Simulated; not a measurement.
# GaH3F− ([GaFH3]-): levels of theory compared

Wanted: a comparison of 3 runs (PBE/STO-3G, MP2/STO-3G, UMP2/STO-3G) of GaH3F− ([GaFH3]-). 

The calculation is run with an electronic-structure code.

15 further runs of the same task are left out: 14 that didn't finish, 1 set aside as unsound or not needed.

**1. The molecule**

GaH3F− has 5 atoms, charge -1, and is taken as a singlet. As SMILES, `[H][Ga-]([H])([H])[F]`. The H5–Ga1 distance was set to 3.109 Å, away from the relaxed value. At this shape a bond of the SMILES string is far longer than usual.

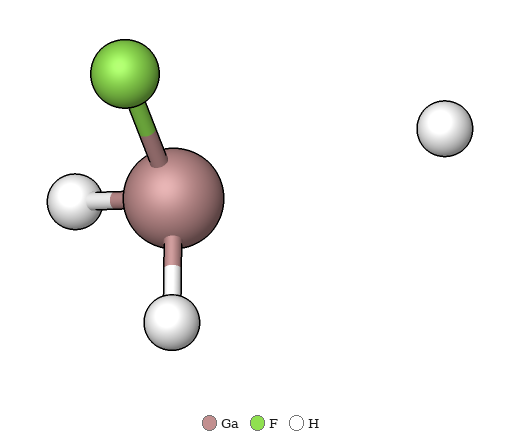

The structure, seen from a chosen angle (gallium pink, fluorine green, hydrogen white).

**2. The energy at PBE/STO-3G (run 1)**

run.yaml

```yaml
crystal:
  periodic: [false, false, false]
  atoms:
    - {symbol: Ga, position_ang: [0.742582, 1.289948, 0.356953]}
    - {symbol: F, position_ang: [0.756302, 1.270118, 2.136493]}
    - {symbol: H, position_ang: [2.231252, 1.300698, -0.091007]}
    - {symbol: H, position_ang: [-0.007468, 2.583238, -0.065137]}
    - {symbol: H, position_ang: [-0.745820, -1.288010, -0.541120]}
basis:
  gaussian:
    orbitals: STO-3G
total_charge: -1
hamiltonian:
  xc: {name: PBE}
accuracy: high
```

Run with:

```bash
dft run run.yaml --threads 1 --pin off --max-ram 2610MiB --events-out events.jsonl --progress --plain --runs-dir runs
```

Log:

```text
Warning: RAYON_NUM_THREADS=1 ignored (pool sized by the plan → 1); use --threads N
Functional definition: PBE
  name "PBE"
  parameter kappa = 0.804
  parameter beta = 0.06672455060314922
  exchange = pbe_x(kappa = kappa, mu = beta*pi^2/3)
  correlation = pbe_c(beta = beta)
380 factors; integrals over basis functions are off by at most 4.1e-9 eV
mean field evaluation 1: about -53850.9452 eV, gradient 2.3e2 eV
mean field evaluation 2: about -54217.7408 eV, gradient 2.3e2 eV
mean field evaluation 4: about -54370.7305 eV, gradient 1.8e2 eV
mean field evaluation 8: about -54453.2110 eV, gradient 3.2e1 eV
mean field evaluation 16: about -54469.4795 eV, gradient 1.3e1 eV
mean field evaluation 32: about -54431.7244 eV, gradient 6.7e1 eV
mean field evaluation 64: about -54469.5611 eV, gradient 4.9e0 eV
mean field -54470.17222306 eV, -2001.7419079886 hartree, gradient 2.4e-8 eV, S^2 0.000000; 7 other end points of the search recorded, 0 dependent functions left out
reference -54470.17222504 eV, -2001.7419080615 hartree; 22, 22 occupied and 4, 4 virtual orbitals, 380 factors
Total energy: -54470.17222504 eV, -2001.7419080615 hartree
```

Run time: 2.6 s. Hardware: 1 thread of Arm Neoverse V1, shared host; peak memory 0.094 GiB.

**3. The energy at MP2/STO-3G (run 2)**

molecule.yaml

```yaml
crystal:
  periodic: [false, false, false]
  atoms:
    - {symbol: Ga, position_ang: [0.742582, 1.289948, 0.356953]}
    - {symbol: F, position_ang: [0.756302, 1.270118, 2.136493]}
    - {symbol: H, position_ang: [2.231252, 1.300698, -0.091007]}
    - {symbol: H, position_ang: [-0.007468, 2.583238, -0.065137]}
    - {symbol: H, position_ang: [-0.745820, -1.288010, -0.541120]}
basis:
  gaussian: {orbitals: STO-3G}
correlation: {method: mp2, frozen_orbitals: {F: 1, Ga: 9, H: 0}}
accuracy: high
total_charge: -1
```

Run with:

```bash
dft run molecule.yaml --threads 1 --pin off --max-ram 2610MiB --events-out events.jsonl --progress --plain --runs-dir runs
```

Log:

```text
Warning: RAYON_NUM_THREADS=1 ignored (pool sized by the plan → 1); use --threads N
Functional definition: HF
  name "HF"
  exchange = exact_x
  correlation = 0
380 factors; integrals over basis functions are off by at most 4.1e-9 eV
mean field evaluation 1: about -54428.7995 eV, gradient 1.3e1 eV
mean field evaluation 2: about -54428.8464 eV, gradient 1.3e1 eV
mean field evaluation 4: about -54431.3003 eV, gradient 2.2e0 eV
mean field evaluation 8: about -54431.3737 eV, gradient 1.7e-1 eV
mean field evaluation 16: about -54431.3690 eV, gradient 5.3e-8 eV
mean field -54431.36899591 eV, -2000.3159156926 hartree, gradient 5.3e-8 eV, S^2 0.000000; 0 other end points of the search recorded, 0 dependent functions left out; unrestricted orbitals would lower it
mean field evaluation 32: about -54436.7635 eV, gradient 2.2e-4 eV
unrestricted determinant -54436.76348939 eV, -2000.5141596715 hartree, S^2 1.0003
10 core orbitals not correlated: weight in the atoms' cores, before any rotation towards them, 1.000 or more for the frozen orbitals, at most 0.000 for the correlated occupied ones
reference -54431.36899591 eV, -2000.3159156926 hartree; 12, 12 occupied and 4, 4 virtual orbitals, 380 factors
second order -2.80861045 eV of doubles, -0.00000000 eV of singles
WARN: the method's energy lies above the unrestricted determinant's, so it is not that of the lowest state
Total energy: -54434.17760636 eV, -2000.4191302229 hartree
```

Run time: 0.42 s. Hardware: 1 thread of Arm Neoverse V1, shared host.

**4. A single-point energy at UMP2/STO-3G (run 3)**

input.yaml

```yaml
basis:
  gaussian:
    orbitals: STO-3G
crystal:
  periodic: [false, false, false]
  atoms:
    - {symbol: Ga, position_ang: [0.742582, 1.289948, 0.356953]}
    - {symbol: F, position_ang: [0.756302, 1.270118, 2.136493]}
    - {symbol: H, position_ang: [2.231252, 1.300698, -0.091007]}
    - {symbol: H, position_ang: [-0.007468, 2.583238, -0.065137]}
    - {symbol: H, position_ang: [-0.745820, -1.288010, -0.541120]}
total_charge: -1
accuracy: high
magnetization:
  spin_polarized: true
correlation:
  method: mp2
  frozen_orbitals: {F: 1, Ga: 9, H: 0}
```

Run with:

```bash
dft run input.yaml --threads 1 --pin off --max-ram 2610MiB --events-out events.jsonl --progress --plain --runs-dir runs
```

Log:

```text
Warning: RAYON_NUM_THREADS=1 ignored (pool sized by the plan → 1); use --threads N
[... 4 set-up lines as earlier in the session ...]
380 factors; integrals over basis functions are off by at most 4.1e-9 eV
mean field evaluation 1: about -54428.7995 eV, gradient 9.3e0 eV
mean field evaluation 2: about -54428.8464 eV, gradient 9.3e0 eV
mean field evaluation 4: about -54431.3004 eV, gradient 1.6e0 eV
mean field evaluation 8: about -54431.3737 eV, gradient 1.2e-1 eV
mean field evaluation 16: about -54431.3690 eV, gradient 6.6e-3 eV
mean field evaluation 32: about -54431.3690 eV, gradient 6.2e-6 eV
mean field evaluation 64: about -54435.4985 eV, gradient 1.0e1 eV
mean field evaluation 96: about -54436.7149 eV, gradient 5.1e-1 eV
mean field evaluation 128: about -54431.3690 eV, gradient 1.1e-3 eV
mean field evaluation 160: about -54436.7739 eV, gradient 4.8e-1 eV
mean field -54436.76348939 eV, -2000.5141596715 hartree, gradient 7.2e-8 eV, S^2 1.000303; 12 other end points of the search recorded, 0 dependent functions left out
10 core orbitals not correlated: weight in the atoms' cores, before any rotation towards them, 0.999 or more for the frozen orbitals, at most 0.001 for the correlated occupied ones
reference -54436.76348939 eV, -2000.5141596715 hartree; 12, 12 occupied and 4, 4 virtual orbitals, 380 factors
second order -1.22297676 eV of doubles, -0.00000000 eV of singles
Total energy: -54437.98646615 eV, -2000.5591032384 hartree
```

It took 1.1 s on 1 thread of Arm Neoverse V1, shared host.

**5. All runs side by side**

```tsv
run	level	frozen core orbitals	energy (Eh)	wall time
1	PBE/STO-3G	–	-2001.741908	2.6 s
2	MP2/STO-3G	10	-2000.419130	0.42 s
3	UMP2/STO-3G	10	-2000.559103	1.1 s
```

**6. Summary of results**

| quantity | value |
| --- | --- |
| run 3: total energy | -2000.55910 Eh |
| run 3: correlation energy (10 core orbitals frozen) | -44.9 mEh |
| run 3: ⟨S²⟩ of the reference determinant | 1.000 |

**Reading.** In run 2 the log says that unrestricted orbitals would lower the reference, so the values rest on an unstable closed-shell determinant (other closed-shell runs at this shape may share the fault). In runs 1, 2, 3 the basis is minimal, so the values are rough. Spin contamination of the reference: run 3 ⟨S²⟩ = 1.00. Where it is this large, the reference is a mixture of spin states, and values that rest on it are in doubt. All runs together took 4.2 s, the longest 2.6 s.
